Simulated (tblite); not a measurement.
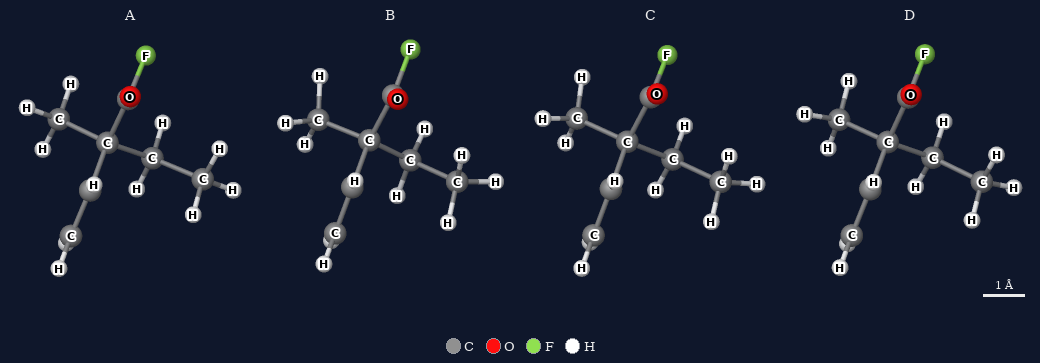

4 geometries from one relaxation of C7H11FO, in shuffled order. Style: ball-and-stick. Shown face on.

Theory: tblite, GFN2-xTB geometry optimisation, gas phase. 

### Order the frames from highest to lowest energy.

B, C, D, A. They are steps 0, 12, 28, 88, at +18.1 kcal/mol, +2.42 kcal/mol, +0.39 kcal/mol relative to the last. Over 88 geometry steps the energy falls by 18.1 kcal/mol. The atom that moves furthest after the best rigid fit is an H atom (0.57 Å). By element the largest moves are H 0.57 Å, O 0.24 Å, C 0.24 Å, F 0.23 Å. Near-neighbour distances that change, for instance: C–C 1.490 → 1.544 Å, C–O 1.233 → 1.180 Å, C–H 1.117 → 1.088 Å, C–C 1.479 → 1.505 Å. Among the angles between lasting bonds that change: C–C–O 120.2° → 130.6°, C–C–F 119.7° → 111.0°, C–C–H 115.0° → 108.3°. Groups turn about C–C by about 25°, C–C by about 25°.

Cost: the GFN2-xTB geometry optimisation behind this (20 atoms in its input) needed 0.91 s (wall time) on one thread of Intel Xeon Platinum 8259CL, with a peak memory of 0.18 GiB. The host was shared with other jobs, which can slow a run.
